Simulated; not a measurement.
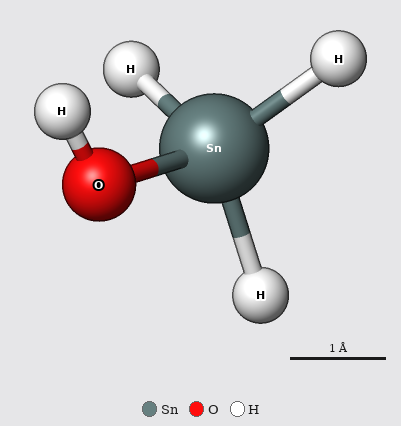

Figure 1. The starting structure (ball-and-stick view, seen at a tilt). Sticks mark near contacts.

**Run report: SnH$_{4}$O, molecular dynamics (part 1 of 4)**

- system: SnH$_{4}$O
- method: RKS BHLYP-D4/def2-SVP

It belongs to a series of runs on one base structure; here: dynamics from the start.

## Input file
```yaml
crystal:
  periodic: [false, false, false]
  atoms:
    - { symbol: Sn, position_ang: [-0.024072, -0.024905, -0.059264] }
    - { symbol: O, position_ang: [0.007819, -0.101447, 1.917715] }
    - { symbol: H, position_ang: [-0.849767, -0.13903, 2.33474] }
    - { symbol: H, position_ang: [1.621459, 0.014153, -0.474883] }
    - { symbol: H, position_ang: [-0.850881, 1.38882, -0.545265] }
    - { symbol: H, position_ang: [-0.812258, -1.418992, -0.654143] }
basis:
  gaussian: { orbitals: def2-SVP }
hamiltonian:
  xc: { name: BHLYP }
  dispersion: d4
md:
  timestep: 0.25
  n_steps: 150
  ensemble: nvt_nose_hoover
  temperature: 300.0
  initial_velocities: maxwell_boltzmann
  seed: 806034
```

Command:
```bash
dft run input.yaml --threads 1 --pin off --max-ram 2048MiB --backend cpu --events-out ev --progress --plain --runs-dir out
```

## Log
```
Engine: dft, x86_64-unknown-linux-gnu
Functional definition: BHLYP
  parameter a = 0.5
  exchange = (1 - a)*b88_x + a*exact_x
  correlation = lyp_c
725 factors; integrals over basis functions are off by at most 3.3e-4 eV
mean field evaluation 1: about -7934.4826 eV, gradient 4.5e1 eV
mean field evaluation 2: about -7930.0671 eV, gradient 6.6e1 eV
mean field evaluation 4: about -7938.2279 eV, gradient 3.8e-1 eV
mean field evaluation 8: about -7938.2300 eV, gradient 5.2e-3 eV
mean field -7938.23000520 eV, -291.7245719656 hartree, gradient 3.0e-5 eV, S^2 0.000000; 0 other end points of the search recorded, 0 dependent functions left out
the calculation of the forces begins
reference -7938.23016054 eV, -291.7245776743 hartree; 17, 17 occupied and 43, 43 virtual orbitals, 725 factors
md step     0: t =     0.00 fs  T =   300.0 K  F+E_penalty+E_count = -7938.32884534 eV  E_kin = 0.155112 eV  conserved = -7938.17373334 eV  (22 SCF iters)
these checks for a lower state are left out or cut short: starts, cluster_reference, orbital_swaps, neighbouring_geometries, increment
725 factors; integrals over basis functions are off by at most 3.4e-4 eV
mean field evaluation 16: about -7938.2293 eV, gradient 3.0e-2 eV
mean field -7938.22928801 eV, -291.7245456094 hartree, gradient 4.6e-5 eV, S^2 0.000000; 0 other end points of the search recorded, 0 dependent functions left out
the calculation of the forces begins
reference -7938.22944333 eV, -291.7245513171 hartree; 17, 17 occupied and 43, 43 virtual orbitals, 725 factors
md step     1: t =     0.25 fs  T =   298.7 K  F+E_penalty+E_count = -7938.32815358 eV  E_kin = 0.154425 eV  conserved = -7938.17372908 eV  (24 SCF iters)
[... from here on the SCF iterations and repeated set-up lines of each step are left out, up to the last step ...]
md step     2: t =     0.50 fs  T =   294.8 K  F+E_penalty+E_count = -7938.32613548 eV  E_kin = 0.152415 eV  conserved = -7938.17372026 eV  (24 SCF iters)
md step     3: t =     0.75 fs  T =   288.6 K  F+E_penalty+E_count = -7938.32292416 eV  E_kin = 0.149217 eV  conserved = -7938.17370770 eV  (24 SCF iters)
md step     4: t =     1.00 fs  T =   280.5 K  F+E_penalty+E_count = -7938.31871238 eV  E_kin = 0.145020 eV  conserved = -7938.17369263 eV  (24 SCF iters)
md step     5: t =     1.25 fs  T =   270.9 K  F+E_penalty+E_count = -7938.31373314 eV  E_kin = 0.140057 eV  conserved = -7938.17367658 eV  (24 SCF iters)
md step     6: t =     1.50 fs  T =   260.3 K  F+E_penalty+E_count = -7938.30823610 eV  E_kin = 0.134576 eV  conserved = -7938.17366105 eV  (24 SCF iters)
md step     7: t =     1.75 fs  T =   249.1 K  F+E_penalty+E_count = -7938.30246319 eV  E_kin = 0.128817 eV  conserved = -7938.17364747 eV  (23 SCF iters)
md step     8: t =     2.00 fs  T =   237.9 K  F+E_penalty+E_count = -7938.29662702 eV  E_kin = 0.122992 eV  conserved = -7938.17363695 eV  (23 SCF iters)
md step     9: t =     2.25 fs  T =   226.8 K  F+E_penalty+E_count = -7938.29089475 eV  E_kin = 0.117268 eV  conserved = -7938.17362968 eV  (23 SCF iters)
md step    10: t =     2.50 fs  T =   216.2 K  F+E_penalty+E_count = -7938.28538164 eV  E_kin = 0.111761 eV  conserved = -7938.17362571 eV  (24 SCF iters)
md step    11: t =     2.75 fs  T =   206.0 K  F+E_penalty+E_count = -7938.28015214 eV  E_kin = 0.106534 eV  conserved = -7938.17362435 eV  (23 SCF iters)
md step    12: t =     3.00 fs  T =   196.5 K  F+E_penalty+E_count = -7938.27522980 eV  E_kin = 0.101614 eV  conserved = -7938.17362467 eV  (22 SCF iters)
md step    13: t =     3.25 fs  T =   187.6 K  F+E_penalty+E_count = -7938.27061217 eV  E_kin = 0.096997 eV  conserved = -7938.17362557 eV  (21 SCF iters)
md step    14: t =     3.50 fs  T =   179.2 K  F+E_penalty+E_count = -7938.26628784 eV  E_kin = 0.092675 eV  conserved = -7938.17362604 eV  (23 SCF iters)
md step    15: t =     3.75 fs  T =   171.4 K  F+E_penalty+E_count = -7938.26225206 eV  E_kin = 0.088643 eV  conserved = -7938.17362536 eV  (23 SCF iters)
md step    16: t =     4.00 fs  T =   164.2 K  F+E_penalty+E_count = -7938.25851816 eV  E_kin = 0.084915 eV  conserved = -7938.17362317 eV  (22 SCF iters)
md step    17: t =     4.25 fs  T =   157.7 K  F+E_penalty+E_count = -7938.25512316 eV  E_kin = 0.081527 eV  conserved = -7938.17361953 eV  (23 SCF iters)
md step    18: t =     4.50 fs  T =   151.9 K  F+E_penalty+E_count = -7938.25212687 eV  E_kin = 0.078540 eV  conserved = -7938.17361484 eV  (21 SCF iters)
md step    19: t =     4.75 fs  T =   147.0 K  F+E_penalty+E_count = -7938.24960541 eV  E_kin = 0.076028 eV  conserved = -7938.17360982 eV  (25 SCF iters)
md step    20: t =     5.00 fs  T =   143.3 K  F+E_penalty+E_count = -7938.24764028 eV  E_kin = 0.074072 eV  conserved = -7938.17360528 eV  (23 SCF iters)
md step    21: t =     5.25 fs  T =   140.7 K  F+E_penalty+E_count = -7938.24630512 eV  E_kin = 0.072745 eV  conserved = -7938.17360209 eV  (23 SCF iters)
md step    22: t =     5.50 fs  T =   139.4 K  F+E_penalty+E_count = -7938.24565197 eV  E_kin = 0.072098 eV  conserved = -7938.17360101 eV  (23 SCF iters)
md step    23: t =     5.75 fs  T =   139.5 K  F+E_penalty+E_count = -7938.24569891 eV  E_kin = 0.072150 eV  conserved = -7938.17360265 eV  (22 SCF iters)
md step    24: t =     6.00 fs  T =   140.9 K  F+E_penalty+E_count = -7938.24642060 eV  E_kin = 0.072873 eV  conserved = -7938.17360730 eV  (22 SCF iters)
md step    25: t =     6.25 fs  T =   143.5 K  F+E_penalty+E_count = -7938.24774294 eV  E_kin = 0.074195 eV  conserved = -7938.17361507 eV  (24 SCF iters)
md step    26: t =     6.50 fs  T =   147.0 K  F+E_penalty+E_count = -7938.24954221 eV  E_kin = 0.075991 eV  conserved = -7938.17362568 eV  (24 SCF iters)
md step    27: t =     6.75 fs  T =   151.0 K  F+E_penalty+E_count = -7938.25164941 eV  E_kin = 0.078094 eV  conserved = -7938.17363855 eV  (24 SCF iters)
md step    28: t =     7.00 fs  T =   155.3 K  F+E_penalty+E_count = -7938.25385955 eV  E_kin = 0.080299 eV  conserved = -7938.17365285 eV  (23 SCF iters)
md step    29: t =     7.25 fs  T =   159.3 K  F+E_penalty+E_count = -7938.25594513 eV  E_kin = 0.082380 eV  conserved = -7938.17366751 eV  (24 SCF iters)
md step    30: t =     7.50 fs  T =   162.7 K  F+E_penalty+E_count = -7938.25767328 eV  E_kin = 0.084105 eV  conserved = -7938.17368135 eV  (23 SCF iters)
md step    31: t =     7.75 fs  T =   164.9 K  F+E_penalty+E_count = -7938.25882480 eV  E_kin = 0.085256 eV  conserved = -7938.17369316 eV  (24 SCF iters)
md step    32: t =     8.00 fs  T =   165.7 K  F+E_penalty+E_count = -7938.25921346 eV  E_kin = 0.085648 eV  conserved = -7938.17370183 eV  (23 SCF iters)
md step    33: t =     8.25 fs  T =   164.7 K  F+E_penalty+E_count = -7938.25870346 eV  E_kin = 0.085145 eV  conserved = -7938.17370648 eV  (23 SCF iters)
md step    34: t =     8.50 fs  T =   161.8 K  F+E_penalty+E_count = -7938.25722283 eV  E_kin = 0.083677 eV  conserved = -7938.17370673 eV  (23 SCF iters)
md step    35: t =     8.75 fs  T =   157.1 K  F+E_penalty+E_count = -7938.25477055 eV  E_kin = 0.081242 eV  conserved = -7938.17370253 eV  (24 SCF iters)
md step    36: t =     9.00 fs  T =   150.7 K  F+E_penalty+E_count = -7938.25141631 eV  E_kin = 0.077909 eV  conserved = -7938.17369441 eV  (23 SCF iters)
md step    37: t =     9.25 fs  T =   142.8 K  F+E_penalty+E_count = -7938.24729239 eV  E_kin = 0.073809 eV  conserved = -7938.17368338 eV  (23 SCF iters)
md step    38: t =     9.50 fs  T =   133.7 K  F+E_penalty+E_count = -7938.24257805 eV  E_kin = 0.069120 eV  conserved = -7938.17367059 eV  (24 SCF iters)
md step    39: t =     9.75 fs  T =   123.9 K  F+E_penalty+E_count = -7938.23747970 eV  E_kin = 0.064046 eV  conserved = -7938.17365750 eV  (24 SCF iters)
md step    40: t =    10.00 fs  T =   113.7 K  F+E_penalty+E_count = -7938.23220872 eV  E_kin = 0.058799 eV  conserved = -7938.17364545 eV  (24 SCF iters)
md step    41: t =    10.25 fs  T =   103.6 K  F+E_penalty+E_count = -7938.22696123 eV  E_kin = 0.053573 eV  conserved = -7938.17363524 eV  (23 SCF iters)
md step    42: t =    10.50 fs  T =    93.9 K  F+E_penalty+E_count = -7938.22190368 eV  E_kin = 0.048534 eV  conserved = -7938.17362739 eV  (24 SCF iters)
md step    43: t =    10.75 fs  T =    84.7 K  F+E_penalty+E_count = -7938.21716533 eV  E_kin = 0.043811 eV  conserved = -7938.17362184 eV  (23 SCF iters)
md step    44: t =    11.00 fs  T =    76.4 K  F+E_penalty+E_count = -7938.21283905 eV  E_kin = 0.039497 eV  conserved = -7938.17361810 eV  (24 SCF iters)
md step    45: t =    11.25 fs  T =    69.0 K  F+E_penalty+E_count = -7938.20898905 eV  E_kin = 0.035659 eV  conserved = -7938.17361536 eV  (24 SCF iters)
md step    46: t =    11.50 fs  T =    62.6 K  F+E_penalty+E_count = -7938.20566286 eV  E_kin = 0.032343 eV  conserved = -7938.17361282 eV  (22 SCF iters)
md step    47: t =    11.75 fs  T =    57.2 K  F+E_penalty+E_count = -7938.20290422 eV  E_kin = 0.029596 eV  conserved = -7938.17360968 eV  (21 SCF iters)
md step    48: t =    12.00 fs  T =    53.1 K  F+E_penalty+E_count = -7938.20076431 eV  E_kin = 0.027467 eV  conserved = -7938.17360576 eV  (22 SCF iters)
md step    49: t =    12.25 fs  T =    50.3 K  F+E_penalty+E_count = -7938.19930739 eV  E_kin = 0.026022 eV  conserved = -7938.17360104 eV  (21 SCF iters)
md step    50: t =    12.50 fs  T =    49.0 K  F+E_penalty+E_count = -7938.19861116 eV  E_kin = 0.025339 eV  conserved = -7938.17359570 eV  (21 SCF iters)
md step    51: t =    12.75 fs  T =    49.3 K  F+E_penalty+E_count = -7938.19876166 eV  E_kin = 0.025502 eV  conserved = -7938.17359049 eV  (20 SCF iters)
md step    52: t =    13.00 fs  T =    51.4 K  F+E_penalty+E_count = -7938.19984277 eV  E_kin = 0.026595 eV  conserved = -7938.17358621 eV  (20 SCF iters)
md step    53: t =    13.25 fs  T =    55.5 K  F+E_penalty+E_count = -7938.20192344 eV  E_kin = 0.028687 eV  conserved = -7938.17358373 eV  (21 SCF iters)
md step    54: t =    13.50 fs  T =    61.5 K  F+E_penalty+E_count = -7938.20504404 eV  E_kin = 0.031817 eV  conserved = -7938.17358380 eV  (22 SCF iters)
md step    55: t =    13.75 fs  T =    69.6 K  F+E_penalty+E_count = -7938.20920421 eV  E_kin = 0.035986 eV  conserved = -7938.17358698 eV  (22 SCF iters)
md step    56: t =    14.00 fs  T =    79.6 K  F+E_penalty+E_count = -7938.21435373 eV  E_kin = 0.041142 eV  conserved = -7938.17359356 eV  (22 SCF iters)
md step    57: t =    14.25 fs  T =    91.3 K  F+E_penalty+E_count = -7938.22038762 eV  E_kin = 0.047182 eV  conserved = -7938.17360353 eV  (22 SCF iters)
md step    58: t =    14.50 fs  T =   104.3 K  F+E_penalty+E_count = -7938.22714619 eV  E_kin = 0.053945 eV  conserved = -7938.17361654 eV  (24 SCF iters)
md step    59: t =    14.75 fs  T =   118.4 K  F+E_penalty+E_count = -7938.23442018 eV  E_kin = 0.061225 eV  conserved = -7938.17363196 eV  (24 SCF iters)
md step    60: t =    15.00 fs  T =   133.0 K  F+E_penalty+E_count = -7938.24196077 eV  E_kin = 0.068774 eV  conserved = -7938.17364891 eV  (24 SCF iters)
md step    61: t =    15.25 fs  T =   147.6 K  F+E_penalty+E_count = -7938.24949384 eV  E_kin = 0.076317 eV  conserved = -7938.17366631 eV  (24 SCF iters)
md step    62: t =    15.50 fs  T =   161.6 K  F+E_penalty+E_count = -7938.25673727 eV  E_kin = 0.083576 eV  conserved = -7938.17368273 eV  (24 SCF iters)
md step    63: t =    15.75 fs  T =   174.6 K  F+E_penalty+E_count = -7938.26342123 eV  E_kin = 0.090280 eV  conserved = -7938.17369729 eV  (24 SCF iters)
md step    64: t =    16.00 fs  T =   186.0 K  F+E_penalty+E_count = -7938.26930714 eV  E_kin = 0.096192 eV  conserved = -7938.17370867 eV  (24 SCF iters)
md step    65: t =    16.25 fs  T =   195.6 K  F+E_penalty+E_count = -7938.27420676 eV  E_kin = 0.101124 eV  conserved = -7938.17371590 eV  (23 SCF iters)
md step    66: t =    16.50 fs  T =   203.0 K  F+E_penalty+E_count = -7938.27799728 eV  E_kin = 0.104955 eV  conserved = -7938.17371842 eV  (23 SCF iters)
md step    67: t =    16.75 fs  T =   208.2 K  F+E_penalty+E_count = -7938.28063078 eV  E_kin = 0.107635 eV  conserved = -7938.17371607 eV  (23 SCF iters)
md step    68: t =    17.00 fs  T =   211.2 K  F+E_penalty+E_count = -7938.28213689 eV  E_kin = 0.109194 eV  conserved = -7938.17370918 eV  (24 SCF iters)
md step    69: t =    17.25 fs  T =   212.2 K  F+E_penalty+E_count = -7938.28261742 eV  E_kin = 0.109732 eV  conserved = -7938.17369853 eV  (24 SCF iters)
md step    70: t =    17.50 fs  T =   211.6 K  F+E_penalty+E_count = -7938.28223331 eV  E_kin = 0.109407 eV  conserved = -7938.17368551 eV  (24 SCF iters)
md step    71: t =    17.75 fs  T =   209.7 K  F+E_penalty+E_count = -7938.28118454 eV  E_kin = 0.108420 eV  conserved = -7938.17367155 eV  (24 SCF iters)
md step    72: t =    18.00 fs  T =   206.9 K  F+E_penalty+E_count = -7938.27968674 eV  E_kin = 0.106982 eV  conserved = -7938.17365819 eV  (24 SCF iters)
md step    73: t =    18.25 fs  T =   203.7 K  F+E_penalty+E_count = -7938.27794708 eV  E_kin = 0.105301 eV  conserved = -7938.17364680 eV  (24 SCF iters)
md step    74: t =    18.50 fs  T =   200.3 K  F+E_penalty+E_count = -7938.27614330 eV  E_kin = 0.103552 eV  conserved = -7938.17363822 eV  (24 SCF iters)
md step    75: t =    18.75 fs  T =   197.0 K  F+E_penalty+E_count = -7938.27440979 eV  E_kin = 0.101870 eV  conserved = -7938.17363281 eV  (23 SCF iters)
md step    76: t =    19.00 fs  T =   194.1 K  F+E_penalty+E_count = -7938.27283181 eV  E_kin = 0.100341 eV  conserved = -7938.17363036 eV  (24 SCF iters)
md step    77: t =    19.25 fs  T =   191.5 K  F+E_penalty+E_count = -7938.27144896 eV  E_kin = 0.099004 eV  conserved = -7938.17363016 eV  (24 SCF iters)
md step    78: t =    19.50 fs  T =   189.3 K  F+E_penalty+E_count = -7938.27026605 eV  E_kin = 0.097865 eV  conserved = -7938.17363118 eV  (24 SCF iters)
md step    79: t =    19.75 fs  T =   187.4 K  F+E_penalty+E_count = -7938.26926874 eV  E_kin = 0.096913 eV  conserved = -7938.17363228 eV  (21 SCF iters)
md step    80: t =    20.00 fs  T =   185.9 K  F+E_penalty+E_count = -7938.26844073 eV  E_kin = 0.096130 eV  conserved = -7938.17363263 eV  (22 SCF iters)
md step    81: t =    20.25 fs  T =   184.7 K  F+E_penalty+E_count = -7938.26777821 eV  E_kin = 0.095514 eV  conserved = -7938.17363153 eV  (21 SCF iters)
md step    82: t =    20.50 fs  T =   183.9 K  F+E_penalty+E_count = -7938.26730021 eV  E_kin = 0.095085 eV  conserved = -7938.17362873 eV  (21 SCF iters)
md step    83: t =    20.75 fs  T =   183.5 K  F+E_penalty+E_count = -7938.26705238 eV  E_kin = 0.094888 eV  conserved = -7938.17362438 eV  (24 SCF iters)
md step    84: t =    21.00 fs  T =   183.7 K  F+E_penalty+E_count = -7938.26710459 eV  E_kin = 0.094992 eV  conserved = -7938.17361905 eV  (23 SCF iters)
md step    85: t =    21.25 fs  T =   184.7 K  F+E_penalty+E_count = -7938.26754252 eV  E_kin = 0.095483 eV  conserved = -7938.17361348 eV  (23 SCF iters)
md step    86: t =    21.50 fs  T =   186.5 K  F+E_penalty+E_count = -7938.26845585 eV  E_kin = 0.096450 eV  conserved = -7938.17360861 eV  (21 SCF iters)
md step    87: t =    21.75 fs  T =   189.5 K  F+E_penalty+E_count = -7938.26992380 eV  E_kin = 0.097970 eV  conserved = -7938.17360522 eV  (22 SCF iters)
md step    88: t =    22.00 fs  T =   193.6 K  F+E_penalty+E_count = -7938.27200125 eV  E_kin = 0.100100 eV  conserved = -7938.17360413 eV  (21 SCF iters)
md step    89: t =    22.25 fs  T =   198.9 K  F+E_penalty+E_count = -7938.27470610 eV  E_kin = 0.102856 eV  conserved = -7938.17360583 eV  (21 SCF iters)
md step    90: t =    22.50 fs  T =   205.4 K  F+E_penalty+E_count = -7938.27801031 eV  E_kin = 0.106209 eV  conserved = -7938.17361085 eV  (22 SCF iters)
md step    91: t =    22.75 fs  T =   212.9 K  F+E_penalty+E_count = -7938.28183415 eV  E_kin = 0.110082 eV  conserved = -7938.17361910 eV  (21 SCF iters)
md step    92: t =    23.00 fs  T =   221.1 K  F+E_penalty+E_count = -7938.28604631 eV  E_kin = 0.114342 eV  conserved = -7938.17363030 eV  (24 SCF iters)
md step    93: t =    23.25 fs  T =   229.8 K  F+E_penalty+E_count = -7938.29046827 eV  E_kin = 0.118813 eV  conserved = -7938.17364382 eV  (24 SCF iters)
md step    94: t =    23.50 fs  T =   238.4 K  F+E_penalty+E_count = -7938.29488379 eV  E_kin = 0.123279 eV  conserved = -7938.17365892 eV  (24 SCF iters)
md step    95: t =    23.75 fs  T =   246.6 K  F+E_penalty+E_count = -7938.29905226 eV  E_kin = 0.127499 eV  conserved = -7938.17367451 eV  (24 SCF iters)
md step    96: t =    24.00 fs  T =   253.8 K  F+E_penalty+E_count = -7938.30272561 eV  E_kin = 0.131228 eV  conserved = -7938.17368941 eV  (23 SCF iters)
md step    97: t =    24.25 fs  T =   259.6 K  F+E_penalty+E_count = -7938.30566706 eV  E_kin = 0.134229 eV  conserved = -7938.17370245 eV  (24 SCF iters)
```

Run time: the BHLYP-D4/def2-SVP dynamics run behind this (6 atoms in its input) needed 6 min on one thread of Intel Xeon Platinum 8259CL (Skylake/Cascade Lake), with a peak memory of 0.14 GiB. The host was shared, so the time is rough. The program was a development build.
